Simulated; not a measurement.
Consider ReSe2 (1H sheet).

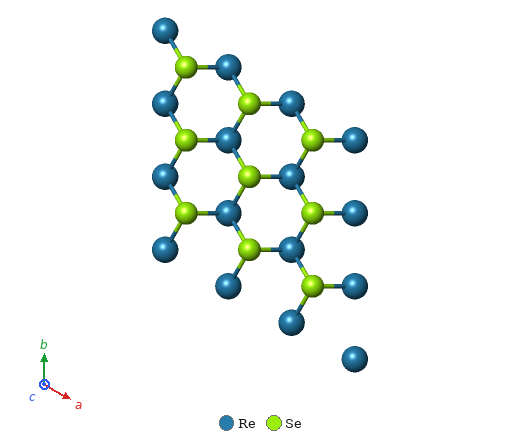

The structure (rhenium blue, selenium green). Bonds to atoms that aren't drawn are left out. 3×3×1 cells are drawn. Some periodic images of atoms are drawn too.

The cell holds 3 atoms: 1 Re and 2 Se. Cell: a = 3.391 Å, b = 3.391 Å, c = 30.630 Å, α = 90.0°, β = 90.0°, γ = 120.0°. Vacuum lies along c.

```xyz
3
Lattice="-2.9365 1.6954 0.0000 0.0000 -3.3908 0.0000 0.0000 0.0000 30.6298" Properties=species:S:1:pos:R:3
Re    0.0000    0.0000    9.5367
Se   -0.9788   -1.6954   11.0612
Se   -0.9788   -1.6954    8.0123
```

The structure was relaxed with LDA. The structure was generated from a model, not taken from a measurement. The runs that relaxed it are not among those shown. The program's search for lower electronic states was switched off, so nothing shows that the state found is the lowest. Spin-orbit coupling is left out unless a run names it. PAW set soft_2, made with PBE.

A constrained-RPA run (non-magnetic LDA; Re d + anion p, bands v8 to c3, 6×6×1 mesh, medium accuracy) builds 11 functions on bands 11 eV wide, with 15.0 electrons in the window. The bare on-site interaction is 12.9 eV and the bare J 0.51 eV.

Estimate U, U′ and J.

On the Re d shell, U = 5.79 eV (45 % of the bare value), U′ = 5.07 eV, J = 0.38 eV.

The parent state is non-magnetic and the interaction static (zero frequency); U depends on the window and the orbitals, so it belongs to this model alone. Spin-orbit coupling, which is strong for atoms this heavy, is left out. A window that holds the anion p bands defines a model with explicit ligands; its U belongs to that model and is not the U of DFT+U.

Cost of the run (SCF and constrained RPA, LDA, ReSe2, 3 atoms, k-mesh 12×12×1, cutoff 420 eV, screening k-mesh 6×6×1): 15 min of wall time on 4 threads of Arm Neoverse V1, shared host.

[Paths, hosts, dates, memory and timing lines, banners, echoed tables and standing remarks are left out of the program output.]

[Logs are printed without paths, hosts, clocks, repeated set-up lines and the standing remarks that a program may print on its own settings, such as how far it seeks lower states.]

[Runs of the session that timed out or met a known fault of the program may be left out.]

[Hosts, paths, dates, database ids (printed as entryN), source tags and the programs' standing remarks are cut or masked in the printed files.]
